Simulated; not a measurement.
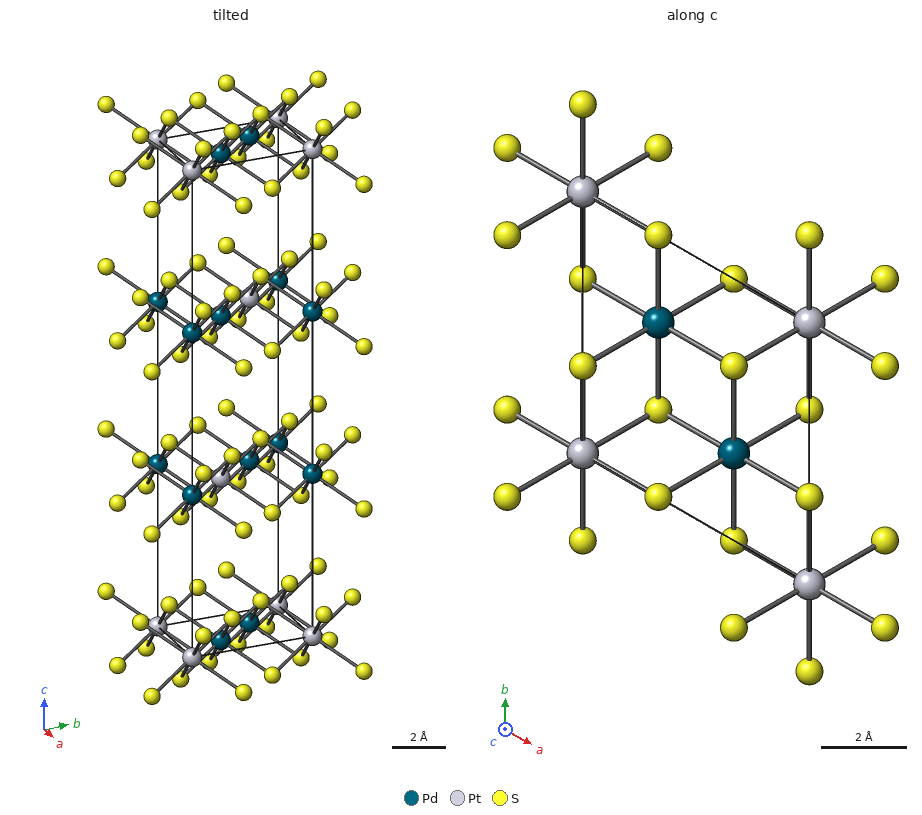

Ball-and-stick drawing of the structure, looking slightly off an axis and along the c axis. The frame is the conventional unit cell; atoms at its boundary are shown with their periodic copies. Some neighbours outside the box are added.

Pd₂PtS₆, space group R-3 (No. 148), a = 6.171 Å, b = 6.171 Å, c = 18.854 Å, α = 90.00°, β = 90.00°, γ = 120.00°. Starting structure: a structure type filled with these elements by a generator (whether the compound takes this form wasn't checked). Earlier steps of the study may have refined or changed the cell and positions. It went into a calculation with the program.

This one geometry was computed with an electronic-structure code (DFT, plane waves, PAW) at three levels of theory: PBE, r2SCAN and LDA.

> Which level gives the highest pressure at this volume, and what does that say about its equilibrium volume?

Highest: PBE (0.0 GPa), which points to the largest equilibrium volume. Lowest, with the smallest volume: LDA (-5.7 GPa). Levels within 0.5 GPa of each other can't be told apart.

> How does the band gap change with the level of theory?

LDA: a gap of 0.93 eV, indirect; PBE: a gap of 1.03 eV, indirect; r2SCAN: a gap of 1.18 eV, indirect.

> Collect the results in a table.

| level | cutoff (eV) | k-mesh of the run's cell | gap (eV) | pressure (GPa) |
| --- | --- | --- | --- | --- |
| PBE | 420 | 6×6×6 | 1.03 | 0.0 |
| r2SCAN | 500 | 6×6×6 | 1.18 | -1.8 |
| LDA | 420 | 6×6×6 | 0.93 | -5.7 |

Gaps are taken on the k-mesh, the band path or extra points of each run.

Wall-clock times with 9 atoms in the input: LDA single point, 2.2 min; PBE single point, 2.6 min; r2SCAN single point, 3 min. They ran on one thread of Intel Xeon 6975P-C (Granite Rapids). Launch command: `dft run input.yaml --threads 1 --pin off --max-ram 2560MiB --backend cpu --events-out ev --progress --plain --runs-dir out`. The times give a sense of scale, and aren't a controlled comparison. The hosts were shared with other jobs. The program was a development build.
